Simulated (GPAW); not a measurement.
# Core-hole calculation of the Pd L₃ edge in TiPd3 (Pm-3m), part 2 of 3

Aim: the near-edge shape at the Pd L₃ edge of TiPd3 (Pm-3m), and what the core hole does to it.

GPAW 26.7.0; X-ray absorption from dipole matrix elements to empty bands, plane-wave PAW LDA.

So far. Step 2 (The field without a hole): The mesh shows no gap, so the system is treated as a metal and the core electron is put at the Fermi level (neutral cell). Step 3 (Spectrum without a core hole, Pd atom 1): Main maxima below 30 eV (height): 1.0 eV (2.60), 13.4 eV (1.15), 21.2 eV (0.90) and 27.8 eV (1.15). At an L edge the dipole rule selects empty d (and weakly s) states on the absorber, and the strong line at the onset measures the empty part of its d band.

## Step 5: Spectrum with XCH, Pd atom 1

The holes are 6.6 Å apart. In GPAW the data set carries the hole's charge, so charge=0 means a charged cell and charge=-1 a neutral one. The excited electron is kept in the cell, where it fills the lowest empty states and screens the hole. After the field has converged, empty bands are computed with the density fixed and the dipole matrix elements are summed.

File xas.py:

```python
import numpy as np
from ase import Atoms
from ase.parallel import parprint, paropen
from gpaw import GPAW, PW, FermiDirac, Mixer, MixerDif, setup_paths
from gpaw.test import gen
setup_paths.insert(0, '.')
gen('Pd', name='fch2p', xcname='LDA', corehole=(2, 1, 1), write_xml=True)
from gpaw.mpi import world
world.barrier()

atoms = Atoms('Pd12Ti4',
    cell=[[3.82, 3.82, 3.82],
     [-3.82, 3.82, -3.82],
     [-3.82, -3.82, 3.82]],
    scaled_positions=[[0.25, 0, 0.75],
     [0.25, 0.5, 0.25],
     [0.75, 0, 0.25],
     [0.75, 0.5, 0.75],
     [0.25, 0.75, 0],
     [0.25, 0.25, 0.5],
     [0.75, 0.75, 0.5],
     [0.75, 0.25, 0],
     [0.5, 0.25, 0.25],
     [0.5, 0.75, 0.75],
     [0, 0.25, 0.75],
     [0, 0.75, 0.25],
     [0, 0, 0],
     [0, 0.5, 0.5],
     [0.5, 0, 0.5],
     [0.5, 0.5, 0]],
    pbc=True)
atoms.calc = calc = GPAW(legacy_gpaw=True, mode=PW(430), xc='LDA', setups={0: 'fch2p'},
    kpts={'size': (4, 4, 4), 'gamma': True}, occupations=FermiDirac(0.1),
    charge=-1, mixer=Mixer(0.1, 5, 50), maxiter=150,
    convergence={'density': 0.0001}, txt='scf.txt')
energy = atoms.get_potential_energy() + calc.get_reference_energy()
ef = calc.get_fermi_level()
out = dict(energy=energy, fermi=ef, forces=atoms.get_forces().tolist())
parprint(f'all-electron energy {energy:.4f} eV, Fermi level {ef:.4f} eV')
ev = np.array([[calc.get_eigenvalues(k, s) for k in range(len(calc.get_ibz_k_points()))] for s in range(calc.get_number_of_spins())])
out['homo'], out['lumo'], out['counts'] = ev[ev < ef].max(), ev[ev > ef].min(), sorted(set((ev < ef).sum((0, 2)).tolist()))
out['filled'] = (ev[:, 0] < ef).sum(1).tolist()

from ase.units import Ha
from gpaw.xas import dipole_matrix_elements
nb = int(calc.get_number_of_electrons() / 2) + 215
top, nb = nb, nb + 8 + nb // 12
nscf = calc.fixed_density(kpts={'size': (5, 5, 5), 'gamma': True}, nbands=nb,
    convergence={'bands': top, 'eigenstates': 1e-5}, maxiter=60, txt='nscf.txt')
cell = atoms.cell.array
ops = [cell.T @ U.T @ np.linalg.inv(cell.T) for U in nscf.wfs.kd.symmetry.op_scc]
E = np.arange(-6, 34, 0.1)
fwhm = np.interp(E, [4, 25], [2.25, 3.5])
Y, X, zero, highest = 0, 0, 1e9, 1e9
for spin in range(nscf.get_number_of_spins()):
    wfs = nscf.wfs
    A = dipole_matrix_elements(wfs.setups[0])
    eps = np.zeros((wfs.kd.nibzkpts, nb))
    d = np.zeros((3, A.shape[1], wfs.kd.nibzkpts, nb), complex)
    for kpt in wfs.kpt_u:
        if kpt.s == spin and 0 in kpt.P_ani:
            eps[kpt.k] = kpt.eps_n * Ha
            d[:, :, kpt.k] = (kpt.weight * wfs.nspins / 2) ** 0.5 * np.inner(A, kpt.P_ani[0])
    world.sum(eps)
    world.sum(d)
    T = np.einsum('amkn,bmkn->abkn', d, d.conj()).real
    T = sum(np.einsum('ai,ijkn,bj->abkn', R, T, R) for R in ops) / len(ops)
    empty = eps > ef
    zero, highest = min(zero, eps[empty].min()), min(highest, eps[:, top - 1].min())
    lines = [(eps, T, empty)] if spin == 0 else lines + [(eps, T, empty)]
for eps, T, empty in lines:
    f = np.einsum('aakn->akn', T).reshape(3, -1)
    x = eps.ravel() - zero
    w = np.interp(x, E, fwhm) / 2.35482
    g = np.exp(-0.5 * ((E[:, None] - x) / w) ** 2) / (w * (2 * np.pi) ** 0.5)
    Y = Y + (f * empty.ravel()) @ g.T
    X = X + (f * ~empty.ravel()) @ g.T
out.update(E=E.round(2).tolist(), xas=Y.tolist(), xes=X.tolist(), zero=zero, valid=highest - zero, nk=len(eps), nb=nb)
for i in range(0, len(E), 10):
    parprint(f'{E[i]:7.2f}', *(f'{v:10.3e}' for v in Y[:, i]))
import json
with paropen('out.json', 'w') as f:
    json.dump(out, f)
```

Run with:

```console
$ OMP_NUM_THREADS=1 mpirun -n 4 gpaw python xas.py
```

Numbers of over 12 decimals in the logs are rounded to 6 here.

What it wrote:

```text
Input parameters:
  charge: -1
  convergence: {density: 0.0001}
  kpts: {gamma: True,
         size: (4, 4, 4)}
  maxiter: 150
  mixer: {backend: pulay,
          beta: 0.1,
          method: separate,
          nmaxold: 5,
          weight: 50}
  mode: {ecut: 430.0,
         name: pw}
  occupations: {fixmagmom: False,
                name: fermi-dirac,
                width: 0.1}
  setups: {0: fch2p}

Initialize ...

[... PAW data sets ...]

Reference energy: -1734652.989007  # eV

Spin-paired calculation

[... convergence settings ...]
Symmetries present (total): 4
  [... symmetry matrices ...]

64 k-points: 4 x 4 x 4 Monkhorst-Pack grid + [1/8,1/8,1/8]
18 k-points in the irreducible part of the Brillouin zone
       k-points in crystal coordinates                weights
   0:     0.00000000    0.00000000    0.00000000          1/64
   1:     0.00000000    0.25000000    0.00000000          2/64
   2:     0.00000000    0.50000000    0.00000000          1/64
   3:     0.25000000   -0.25000000    0.25000000          2/64
   4:     0.25000000    0.00000000   -0.25000000          2/64
   5:     0.25000000    0.00000000    0.00000000          8/64
   6:     0.25000000    0.25000000   -0.25000000          4/64
   7:     0.25000000    0.25000000    0.25000000          2/64
   8:     0.25000000    0.50000000   -0.25000000          2/64
   9:     0.25000000    0.50000000    0.00000000          8/64
          ...
  17:     0.50000000    0.50000000    0.50000000          1/64

Wave functions: Plane wave expansion
  Cutoff energy: 430.000 eV
  Number of coefficients (min, max): 4505, 4552
  Pulay-stress correction: 0.000000 eV/Ang^3 (de/decut=0.000000)
  Using FFTW library
  Wavefunction extrapolation:
    Improved wavefunction reuse through dual PAW basis

Occupation numbers: Fermi-Dirac:
  width: 0.1000  # eV

Eigensolver
   Davidson(niter=2)

Densities:
  Coarse grid: 32*32*32 grid
  Fine grid: 64*64*64 grid
  Total Charge: 0.000000

Density mixing:
  Method: separate
  Backend: pulay
  Linear mixing parameter: 0.1
  old densities: 5
  Width of damping distribution: 1.1
  Damping of long wavelength oscillations: 50

[... Hamiltonian set-up ...]
Number of atoms: 16
Number of atomic orbitals: 196
Number of bands in calculation: 149
Number of valence electrons: 241
Bands to converge: occupied

... initialized

Initializing position-dependent things.

Density initialized from atomic densities
Creating initial wave functions:
  149 bands from LCAO basis set

              Pd        Pd
               Pd Ti     Pd
          PdPd     Pd
             Pd     Ti

       Pd     Pd
        Ti     Pd Ti
          Pd

Atomic positions and initial magnetic moments

Positions:
   0 Pd    -1.910000   -1.910000    3.820000    ( 0.0000,  0.0000,  0.0000)
   1 Pd    -1.910000    1.910000    0.000000    ( 0.0000,  0.0000,  0.0000)
   2 Pd     1.910000    1.910000    3.820000    ( 0.0000,  0.0000,  0.0000)
   3 Pd    -1.910000    1.910000    3.820000    ( 0.0000,  0.0000,  0.0000)
   4 Pd    -1.910000    3.820000   -1.910000    ( 0.0000,  0.0000,  0.0000)
   5 Pd    -1.910000    0.000000    1.910000    ( 0.0000,  0.0000,  0.0000)
   6 Pd    -1.910000    3.820000    1.910000    ( 0.0000,  0.0000,  0.0000)
[...]
13 Ti    -3.820000    0.000000    0.000000    ( 0.0000,  0.0000,  0.0000)
  14 Ti     0.000000    0.000000    3.820000    ( 0.0000,  0.0000,  0.0000)
  15 Ti     0.000000    3.820000    0.000000    ( 0.0000,  0.0000,  0.0000)

Unit cell:
           periodic     x           y           z      points  spacing
  1. axis:    yes    3.820000    3.820000    3.820000    32     0.1688
  2. axis:    yes   -3.820000    3.820000   -3.820000    32     0.1688
  3. axis:    yes   -3.820000   -3.820000    3.820000    32     0.1688

  Lengths:   6.616434   6.616434   6.616434
  Angles:  109.471221 109.471221 109.471221

Effective grid spacing dv^(1/3) = 0.1895

iter:   1  -157.772071
iter:   2  -123.242332   -0.36  -0.98
iter:   3  -113.417197   -1.19  -1.31
iter:   4  -113.015606   -0.50  -1.45
iter:   5  -112.569021   -1.02  -1.54
iter:   6  -112.039086   -2.50  -1.80
iter:   7  -108.430369   -1.76  -1.82
iter:   8  -108.014715   -2.01  -2.11
iter:   9  -107.996951   -3.01  -2.77
iter:  10  -107.991730c  -3.39  -2.86
iter:  11  -107.988830c  -3.67  -2.99
iter:  12  -107.987301c  -4.62  -2.96
iter:  13  -107.986655c  -4.94  -3.07
iter:  14  -107.984794c  -5.18  -3.17
iter:  15  -107.984165c  -5.08  -3.58
iter:  16  -107.984038c  -5.49  -3.99
iter:  17  -107.983964c  -5.93  -4.07c
iter:  18  -107.983950c  -6.78  -4.22c
iter:  19  -107.983954c  -6.37  -4.30c
iter:  20  -107.983947c  -7.59c -4.84c

Converged after 20 iterations.

Dipole moment: (-0.168127, -0.168127, 0.000000) |e|*Ang

Energy contributions relative to reference atoms: (reference = -1734652.989007)

Kinetic:        +35.593364
Potential:      -84.074131
External:        +0.000000
XC:             -57.783729
Entropy (-ST):   -0.379563
Local:           -1.529670
SIC:             +0.000000
--------------------------
Free energy:   -108.173728
Extrapolated:  -107.983947

Showing only first 2 kpts
 Kpt  Band  Eigenvalues  Occupancy
  0   118     10.68350    1.99737
  0   119     11.52099    0.29792
  0   120     11.52099    0.29792
  0   121     11.57405    0.18669

  1   118     10.28348    1.99995
  1   119     11.63062    0.11050
  1   120     11.64132    0.09984
[...]
Fermi level: 11.34671

No gap
No difference between direct/indirect transitions

Forces in eV/Ang:
  0 Pd    0.00000    0.00000    0.00000
  1 Pd   -0.00000    0.00000    0.00000
  2 Pd   -0.00000   -0.00000    0.00000
  3 Pd    0.00000   -0.00000    0.00000
  4 Pd   -0.00002   -0.19936    0.05833
  5 Pd    0.00002    0.19936   -0.05833
  6 Pd   -0.00002   -0.19936   -0.05833
[...]
13 Ti    0.43009   -0.43009    0.00000
 14 Ti    0.43009    0.43009    0.00000
 15 Ti   -0.43009    0.43009    0.00000
Scalar-relativistic atomic LDA calculation for Pd (Palladium, Z=46)
Core hole in 2p state (2p occupation: 5.0)
600 radial gridpoints.
|------------------------------------------------|
|------------------------------------------------|
[... the atom generator's iteration count ...]

Energy contributions:
-------------------------
Kinetic:    +5098.428595
XC:          -134.424208
Potential:  -9883.942445
-------------------------
Total:      -4919.938057

state      eigenvalue         ekin         rmax
-----------------------------------------------
1s^2.0 :  -892.398049  1124.251513        0.021
2s^2.0 :  -133.384537   234.323541        0.116
2p^5.0 :  -120.666908   224.407343        0.093
3s^2.0 :   -24.790166    65.749778        0.338
3p^6.0 :   -20.481673    61.454361        0.330
3d^10.0:   -13.571243    56.309536        0.274
4s^2.0 :    -3.686875    16.689598        0.832
4p^6.0 :    -2.413100    13.900480        0.883
4d^10.0:    -0.589396     7.913861        1.033
5p^0.0 :    -0.231427     1.055959        3.018
5s^0.0 :    -0.414986     1.827655        2.391
-----------------------------------------------
(units: Bohr and Hartree)

Generating PAW setup
Kinetic energy of the core from tauc = 5053.991019200544
Cutoffs:
rc(s)=2.320
rc(p)=2.570
rc(d)=2.320
rc(vbar)=2.300
rc(comp)=2.250
rc(nct)=2.570

Kinetic energy of the core states: 4935.887101
Charge: 1.0
Core electrons: 29.0
Valence electrons: 16.0
Pseudo-core charge: 0.058290
Shape function alpha=1.975
Pseudo-electron charge 4.505477
state    eigenvalue         norm
--------------------------------
5s(0) :    -0.414986     1.036677
*s    :     0.585014
4p(6) :    -2.413100     0.084719
5p(0) :    -0.231427     1.008365
4d(10):    -0.589396     0.393887
*d    :     0.410604
--------------------------------

Diagonalizing with gridspacing h=0.050

state   all-electron     PAW
-------------------------------
5s:      -0.414986    -0.415297
4p:      -2.413100    -2.413438
4d:      -0.589396    -0.590147
*f:                   -0.016713
-------------------------------
all-electron energy -1734760.9730 eV, Fermi level 11.3467 eV
[...]
31.00  3.400e-06  3.400e-06  3.347e-06
  32.00  2.946e-06  2.946e-06  2.896e-06
  33.00  2.827e-06  2.827e-06  2.773e-06
```

Run time: 10 min. Hardware: 4 MPI ranks of Arm Neoverse V2, shared host; peak memory 0.76 GiB; 41 min of CPU time.

The Pd L₃ spectrum, Pd atom 1, excited-electron core hole (neutral cell) (energy from the lowest empty level; intensity scaled to a mean of 1 over the first 20 eV):

| E (eV) | intensity |
| --- | --- |
| -2.0 | 0.06 |
| -0.5 | 0.95 |
| 1.0 | 1.70 |
| 2.5 | 0.74 |
| 4.0 | 0.58 |
| 5.5 | 0.55 |
| 7.0 | 0.71 |
| 8.5 | 0.86 |
| 10.0 | 1.08 |
| 11.5 | 1.32 |
| 13.0 | 1.33 |
| 14.5 | 1.28 |
| 16.0 | 1.11 |
| 17.5 | 0.86 |
| 19.0 | 0.86 |
| 20.5 | 1.07 |
| 22.0 | 0.93 |
| 23.5 | 0.74 |
| 25.0 | 0.95 |
| 26.5 | 1.30 |
| 28.0 | 1.35 |
| 29.5 | 1.09 |
| 31.0 | 0.79 |

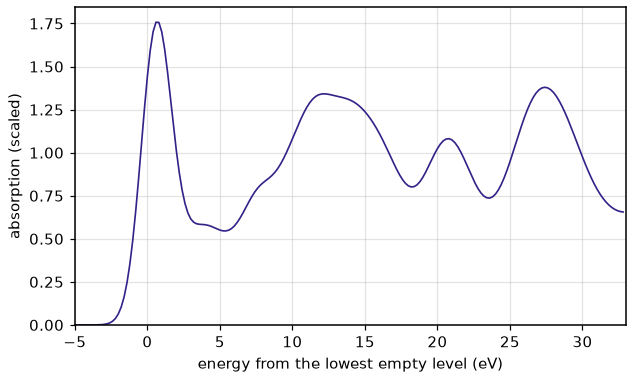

The Pd L₃ edge, Pd atom 1, excited-electron core hole (neutral cell): main maxima at 0.6, 12.2 and 27.4 eV.

Main maxima below 30 eV (height): 0.6 eV (1.76), 12.2 eV (1.34), 20.8 eV (1.08) and 27.4 eV (1.38). 

## Step 6: Cell without a hole, the energy reference

The cell and mesh change for the next run, so it gets a reference energy of its own.

File scf.py:

```python
import numpy as np
from ase import Atoms
from ase.parallel import parprint, paropen
from gpaw import GPAW, PW, FermiDirac, Mixer, MixerDif, setup_paths
from gpaw.test import gen
setup_paths.insert(0, '.')
gen('Pd', name='nch2p', xcname='LDA', corehole=(2, 1, 0), write_xml=True)
from gpaw.mpi import world
world.barrier()

atoms = Atoms('Pd3Ti',
    cell=[[3.82, 0, 0],
     [0, 3.82, 0],
     [0, 0, 3.82]],
    scaled_positions=[[0.5, 0.5, 0],
     [0.5, 0, 0.5],
     [0, 0.5, 0.5],
     [0, 0, 0]],
    pbc=True)
atoms.calc = calc = GPAW(legacy_gpaw=True, mode=PW(430), xc='LDA', setups={0: 'nch2p'},
    kpts={'size': (6, 6, 6), 'gamma': True}, occupations=FermiDirac(0.1),
    charge=0, mixer=Mixer(0.1, 5, 50), maxiter=150,
    convergence={'density': 0.0001}, txt='scf.txt')
energy = atoms.get_potential_energy() + calc.get_reference_energy()
ef = calc.get_fermi_level()
out = dict(energy=energy, fermi=ef, forces=atoms.get_forces().tolist())
parprint(f'all-electron energy {energy:.4f} eV, Fermi level {ef:.4f} eV')
ev = np.array([[calc.get_eigenvalues(k, s) for k in range(len(calc.get_ibz_k_points()))] for s in range(calc.get_number_of_spins())])
out['homo'], out['lumo'], out['counts'] = ev[ev < ef].max(), ev[ev > ef].min(), sorted(set((ev < ef).sum((0, 2)).tolist()))
out['filled'] = (ev[:, 0] < ef).sum(1).tolist()
import json
with paropen('out.json', 'w') as f:
    json.dump(out, f)
```

Run with:

```console
$ OMP_NUM_THREADS=1 mpirun -n 4 gpaw python scf.py
```

What it wrote:

```text
Input parameters:
  convergence: {density: 0.0001}
  kpts: {gamma: True,
         size: (6, 6, 6)}
  maxiter: 150
  mixer: {backend: pulay,
          beta: 0.1,
          method: separate,
          nmaxold: 5,
          weight: 50}
  mode: {ecut: 430.0,
         name: pw}
  occupations: {fixmagmom: False,
                name: fermi-dirac,
                width: 0.1}
  setups: {0: nch2p}

Initialize ...

[...]
*s    :     0.867555
4p(6) :    -1.887839     0.106328
5p(0) :    -0.013094     0.999271
4d(10):    -0.158303     0.497587
*d    :     0.841697
--------------------------------

Diagonalizing with gridspacing h=0.050

state   all-electron     PAW
-------------------------------
5s:      -0.132445    -0.132631
4p:      -1.887839    -1.888259
4d:      -0.158303    -0.159049
*f:                    0.072864
-------------------------------
all-electron energy -434494.0089 eV, Fermi level 11.2004 eV
[key lines of the parts left out:]
Converged after 18 iterations.
Dipole moment: (-0.000000, -0.000000, -0.000000) |e|*Ang
Free energy:    -25.851794
Fermi level: 11.20038
```

Run time: 14 s. Hardware: 4 MPI ranks; peak memory 0.2 GiB.

## Step 7: Spectrum with XCH, Pd atom 1

A smaller cell brings the holes closer; here they are 3.8 Å apart.

Changed against the first core-hole run: supercell atoms from 16 to 4; the field's mesh follows (4×4×4 to 6×6×6).

xas.py, as its differences from that of step 5:

```diff
@@ -10,25 +10,13 @@
 
-atoms = Atoms('Pd12Ti4',
-    cell=[[3.82, 3.82, 3.82],
-     [-3.82, 3.82, -3.82],
-     [-3.82, -3.82, 3.82]],
-    scaled_positions=[[0.25, 0, 0.75],
-     [0.25, 0.5, 0.25],
-     [0.75, 0, 0.25],
-     [0.75, 0.5, 0.75],
-     [0.25, 0.75, 0],
-     [0.25, 0.25, 0.5],
-     [0.75, 0.75, 0.5],
-     [0.75, 0.25, 0],
-     [0.5, 0.25, 0.25],
-     [0.5, 0.75, 0.75],
-     [0, 0.25, 0.75],
-     [0, 0.75, 0.25],
-     [0, 0, 0],
+atoms = Atoms('Pd3Ti',
+    cell=[[3.82, 0, 0],
+     [0, 3.82, 0],
+     [0, 0, 3.82]],
+    scaled_positions=[[0.5, 0.5, 0],
+     [0.5, 0, 0.5],
      [0, 0.5, 0.5],
-     [0.5, 0, 0.5],
-     [0.5, 0.5, 0]],
+     [0, 0, 0]],
     pbc=True)
 atoms.calc = calc = GPAW(legacy_gpaw=True, mode=PW(430), xc='LDA', setups={0: 'fch2p'},
-    kpts={'size': (4, 4, 4), 'gamma': True}, occupations=FermiDirac(0.1),
+    kpts={'size': (6, 6, 6), 'gamma': True}, occupations=FermiDirac(0.1),
     charge=-1, mixer=Mixer(0.1, 5, 50), maxiter=150,
@@ -45,6 +33,7 @@
 from gpaw.xas import dipole_matrix_elements
-nb = int(calc.get_number_of_electrons() / 2) + 215
-top, nb = nb, nb + 8 + nb // 12
-nscf = calc.fixed_density(kpts={'size': (5, 5, 5), 'gamma': True}, nbands=nb,
-    convergence={'bands': top, 'eigenstates': 1e-5}, maxiter=60, txt='nscf.txt')
+nb = int(calc.get_number_of_electrons() / 2) + 56
+top = nb
+nscf = calc.fixed_density(kpts={'size': (6, 6, 6), 'gamma': True},
+    convergence={'eigenstates': 1.0}, txt='nscf.txt')
+nscf.diagonalize_full_hamiltonian(nbands=nb)
 cell = atoms.cell.array
```

Run with:

```console
$ OMP_NUM_THREADS=1 mpirun -n 4 gpaw python xas.py
```

What it wrote:

```text
Input parameters:
  charge: -1
  convergence: {density: 0.0001}
  kpts: {gamma: True,
         size: (6, 6, 6)}
  maxiter: 150
  mixer: {backend: pulay,
          beta: 0.1,
          method: separate,
          nmaxold: 5,
          weight: 50}
  mode: {ecut: 430.0,
         name: pw}
  occupations: {fixmagmom: False,
                name: fermi-dirac,
                width: 0.1}
  setups: {0: fch2p}

Initialize ...

[...]
*d    :     0.410604
--------------------------------

Diagonalizing with gridspacing h=0.050

state   all-electron     PAW
-------------------------------
5s:      -0.414986    -0.415297
4p:      -2.413100    -2.413438
4d:      -0.589396    -0.590147
*f:                   -0.016713
-------------------------------
all-electron energy -431278.8000 eV, Fermi level 11.5233 eV
[...]
32.00  2.977e-06  2.977e-06  2.912e-06
  33.00  2.960e-06  2.960e-06  2.892e-06
[key lines of the parts left out:]
Converged after 21 iterations.
Dipole moment: (0.000000, -0.000000, -0.000000) |e|*Ang
Free energy:    -30.454924
Fermi level: 11.52335
```

Run time: 54 s. Hardware: 4 MPI ranks; peak memory 0.38 GiB; 3.6 min of CPU time.

These settings depart from the first run's and aren't meant as converged.

The scaled spectrum changes by 5 % r.m.s. The highest intensity below 24 eV stays at 0.6 eV.

| E (eV) | first run | this run |
| --- | --- | --- |
| -2.0 | 0.06 | 0.09 |
| -0.5 | 0.95 | 1.11 |
| 1.0 | 1.70 | 1.63 |
| 2.5 | 0.74 | 0.72 |
| 4.0 | 0.58 | 0.56 |
| 5.5 | 0.55 | 0.53 |
| 7.0 | 0.71 | 0.73 |
| 8.5 | 0.86 | 0.93 |
| 10.0 | 1.08 | 1.14 |
| 11.5 | 1.32 | 1.31 |
| 13.0 | 1.33 | 1.31 |
| 14.5 | 1.28 | 1.24 |
| 16.0 | 1.11 | 1.11 |
| 17.5 | 0.86 | 0.83 |
| 19.0 | 0.86 | 0.92 |
| 20.5 | 1.07 | 1.11 |
| 22.0 | 0.93 | 0.89 |
| 23.5 | 0.74 | 0.76 |
| 25.0 | 0.95 | 1.06 |
| 26.5 | 1.30 | 1.29 |
| 28.0 | 1.35 | 1.26 |
| 29.5 | 1.09 | 1.05 |
| 31.0 | 0.79 | 0.78 |

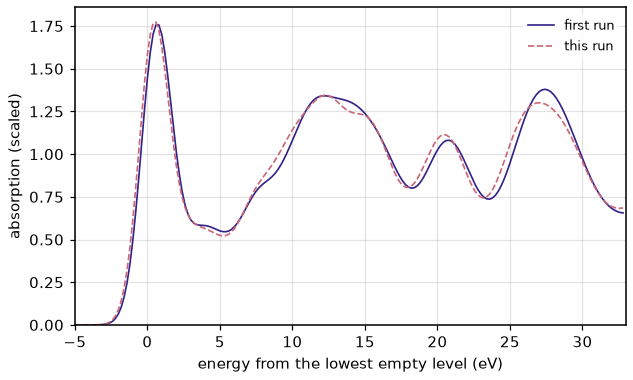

This run beside the first core-hole run.

(Continued in part 3 of 3.)

[Banner, clock and machine lines of the logs are left out without a mark of their own.]

[Logs are printed without paths, hosts, clocks, repeated set-up lines and the standing remarks that a program may print on its own settings, such as how far it seeks lower states.]

[Hosts, paths, dates, database ids (printed as entryN), source tags and the programs' standing remarks are cut or masked in the printed files.]

[Lists of maxima count a maximum above −3 eV only where it reaches 4 % of the highest in the window and stands out from its surroundings by 2 % of it (1.5 % where it reaches 55 %); shoulders and weaker maxima are passed over, and of the rest the first, up to two pre-edge ones and the few strongest are named.]
